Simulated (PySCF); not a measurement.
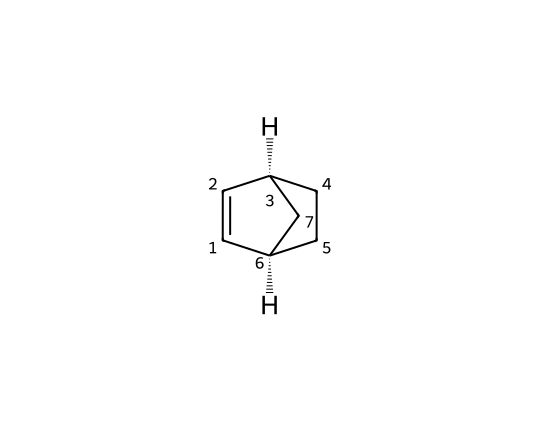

Skeletal drawing with numbered atoms; wedges and dashes mark any stereocentres. The configuration is that of a computed structure (PBE0-D3(BJ)/def2-SVP).

Give the R/S and E/Z labels.

Answer. C3: S; C6: R.

Give a SMILES with the stereochemistry.

Answer. C1=C[C@H]2CC[C@@H]1C2

Run time: the PBE0-D3(BJ)/def2-SVP geometry optimisation behind this (17 atoms in its input) took 35 s of wall time on one thread (processor not recorded).
